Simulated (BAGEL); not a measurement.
# AlHBr2 (SMILES [Br][AlH][Br]) at PBE0/cc-pVDZ (density fitting with qzvpp-jkfit)

What is the energy change on altering one bond length of AlHBr2 at PBE0/cc-pVDZ (density fitting with qzvpp-jkfit)? 

The calculation is run with BAGEL 1.2.2.

4 further runs of the same task are left out: 2 for a known fault of the program, 1 that didn't finish, 1 set aside as unsound or not needed.

### 1 Starting point

AlHBr2: 4 atoms, total charge 0, spin state singlet. As SMILES, `[Br][AlH][Br]`. The coordinates come from a PBE0-D4/def2-TZVP relaxation.

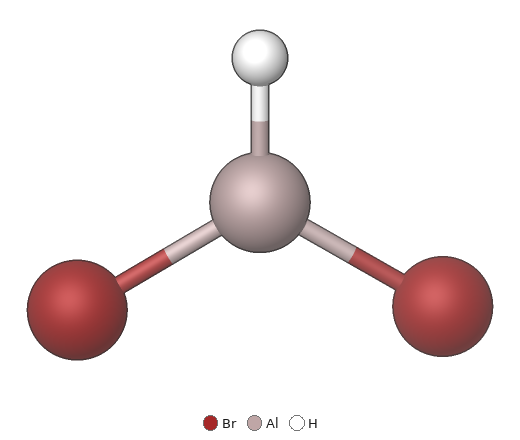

The structure, seen from a chosen angle (bromine red, aluminium light grey, hydrogen white).

### 2 A single-point energy at PBE0/cc-pVDZ (density fitting with qzvpp-jkfit)

File input.json:

```json
{ "bagel" : [

{
  "title" : "molecule",
  "basis" : "cc-pvdz.json",
  "df_basis" : "qzvpp-jkfit",
  "angstrom" : "true",
  "geometry" : [
    { "atom" : "Br", "xyz" : [   -2.030600,    0.114200,   -0.669400 ] },
    { "atom" : "Al", "xyz" : [    0.108600,    0.140700,   -0.001500 ] },
    { "atom" : "Br", "xyz" : [    1.055400,   -1.793000,    0.621100 ] },
    { "atom" : "H", "xyz" : [    0.922200,    1.477800,    0.029500 ] }
  ]
},
{ "title" : "ks", "xc_func" : "pbe0", "charge" : 0 },
{ "title" : "print", "file" : "orbitals.molden", "orbitals" : "true" }

]}
```

The basis set cc-pVDZ is read from a file made from the Basis Set Exchange's data (not shown).

The run is started by

```bash
$ BAGEL_NUM_THREADS=1 BAGEL input.json > input.out
```

Standard output:

```text
* using 1 threads per process

  ===============================================================
  ===============================================================

  *** Geometry ***

  { "atom" : "Br", "xyz" : [     -3.837278,      0.215807,     -1.264983 ] },
  { "atom" : "Al", "xyz" : [      0.205224,      0.265884,     -0.002835 ] },
  { "atom" : "Br", "xyz" : [      1.994417,     -3.388279,      1.173709 ] },
  { "atom" : "H", "xyz" : [      1.742705,      2.792637,      0.055747 ] },

  Number of auxiliary basis functions:      678

  Since a DF basis is specified, we compute 2- and 3-index integrals:
    o Being stored without compression. Storage requirement is 0.032 GB

  Number of basis functions:       77
  Number of electrons      :       84

    * METHOD: MOLECULE                             0.49

  *** Kohn-Sham DFT ***

    * Removing 5921 points whose weight is below 1.00e-10
    * Grid points: 53703

  === Nuclear Repulsion ===
   398.7433227543

       - DIIS with orbital gradients will be used.

  === KS iteration (pbe0 / cc-pvdz.json) ===
      0      -5376.25601035          0.07421496           0.40
      1      -5370.02678377          0.14091066           0.37
      2      -5382.70021395          0.06840492           0.36
      3      -5388.80770566          0.04990369           0.36
      4      -5390.59295480          0.01083214           0.36
      5      -5390.65665797          0.00699978           0.36
      6      -5390.69951079          0.00116206           0.35
      7      -5390.70033824          0.00039907           0.35
      8      -5390.70050104          0.00007184           0.35
      9      -5390.70050477          0.00002006           0.36
     10      -5390.70050514          0.00000297           0.36
     11      -5390.70050515          0.00000068           0.36
     12      -5390.70050515          0.00000024           0.36
     13      -5390.70050515          0.00000012           0.36
     14      -5390.70050515          0.00000001           0.35
     15      -5390.70050515          0.00000000           0.36
    * SCF iteration converged.

    * Permanent dipole moment:
           (   -0.185847,    -0.305937,    -0.006986) a.u.

    * METHOD: KS                                   6.05

    * METHOD: PRINT                                0.02

  ===============================================================
```

It took 6.9 s on 1 thread of Arm Neoverse V1, shared host; peak memory 0.29 GiB.

### 3 The distorted shape at the same level

File input.json:

```json
{ "bagel" : [

{
  "title" : "molecule",
  "basis" : "cc-pvdz.json",
  "df_basis" : "qzvpp-jkfit",
  "angstrom" : true,
  "geometry" : [
    { "atom" : "Br", "xyz" : [   -2.314623,    0.694275,   -0.856169 ] },
    { "atom" : "Al", "xyz" : [   -0.175423,    0.720775,   -0.188269 ] },
    { "atom" : "Br", "xyz" : [    1.055400,   -1.793000,    0.621100 ] },
    { "atom" : "H", "xyz" : [    0.638177,    2.057875,   -0.157269 ] }
  ]
},
{
  "title" : "ks",
  "xc_func" : "pbe0"
},
{
  "title" : "print",
  "file" : "orbitals.molden",
  "orbitals" : true
}

]}
```

The basis set cc-pVDZ is read from a file made from the Basis Set Exchange's data (not shown).

The run is started by

```bash
$ BAGEL_NUM_THREADS=1 BAGEL input.json > input.out
```

Standard output:

```text
* using 1 threads per process

  ===============================================================
  ===============================================================

  *** Geometry ***

  { "atom" : "Br", "xyz" : [     -4.374004,      1.311990,     -1.617925 ] },
  { "atom" : "Al", "xyz" : [     -0.331501,      1.362067,     -0.355777 ] },
  { "atom" : "Br", "xyz" : [      1.994417,     -3.388279,      1.173709 ] },
  { "atom" : "H", "xyz" : [      1.205980,      3.888820,     -0.297195 ] },

  Number of auxiliary basis functions:      678

  Since a DF basis is specified, we compute 2- and 3-index integrals:
    o Being stored without compression. Storage requirement is 0.032 GB

  Number of basis functions:       77
  Number of electrons      :       84

    * METHOD: MOLECULE                             0.48

  *** Kohn-Sham DFT ***

    * Removing 5441 points whose weight is below 1.00e-10
    * Grid points: 54183

  === Nuclear Repulsion ===
   350.6747779762

       - DIIS with orbital gradients will be used.

  === KS iteration (pbe0 / cc-pvdz.json) ===
      0      -5375.95844380          0.07161831           0.38
      1      -5365.15475675          0.14473751           0.35
      2      -5327.40948144          0.10321535           0.35
      3      -5377.03112895          0.06040704           0.36
      4      -5380.06166512          0.06488940           0.36
      5      -5390.10834531          0.02223654           0.34
      6      -5390.50985631          0.01044119           0.34
      7      -5390.62871898          0.00443635           0.34
      8      -5390.64954868          0.00117607           0.36
      9      -5390.65077153          0.00040397           0.36
     10      -5390.65087253          0.00006828           0.36
     11      -5390.65087399          0.00005235           0.35
     12      -5390.65087748          0.00000901           0.35
     13      -5390.65087757          0.00000095           0.35
     14      -5390.65087757          0.00000052           0.36
     15      -5390.65087757          0.00000016           0.36
     16      -5390.65087757          0.00000007           0.35
     17      -5390.65087757          0.00000002           0.34
     18      -5390.65087757          0.00000002           0.34
     19      -5390.65087757          0.00000000           0.34
    * SCF iteration converged.

    * Permanent dipole moment:
           (    0.413005,    -1.329943,     0.353351) a.u.

    * METHOD: KS                                   7.29

    * METHOD: PRINT                                0.02

  ===============================================================
```

Run time: 8.1 s. Hardware: 1 thread of Arm Neoverse V1, shared host; peak memory 0.29 GiB.

### 4 Outcome

At PBE0/cc-pVDZ (density fitting with qzvpp-jkfit):

| quantity | value |
| --- | --- |
| first shape: total energy | -5390.70051 Eh |
| first shape: dipole moment | 0.91 D |
| first shape: HOMO energy | -8.56 eV |
| first shape: LUMO energy | -1.62 eV |
| first shape: HOMO–LUMO gap | 6.94 eV |
| distorted shape: total energy | -5390.65088 Eh |
| distorted shape: dipole moment | 3.65 D |
| distorted shape: HOMO energy | -7.55 eV |
| distorted shape: LUMO energy | -2.74 eV |
| distorted shape: HOMO–LUMO gap | 4.80 eV |
| energy change with the Al2–Br3 bond stretched from 2.241 to 2.914 Å | 1.350 eV |

What this shows: With the Al2–Br3 bond stretched from 2.241 to 2.914 Å the energy rises by 1.35 eV (130 kJ/mol). The first shape isn't relaxed at this level, so the change isn't measured from a minimum.
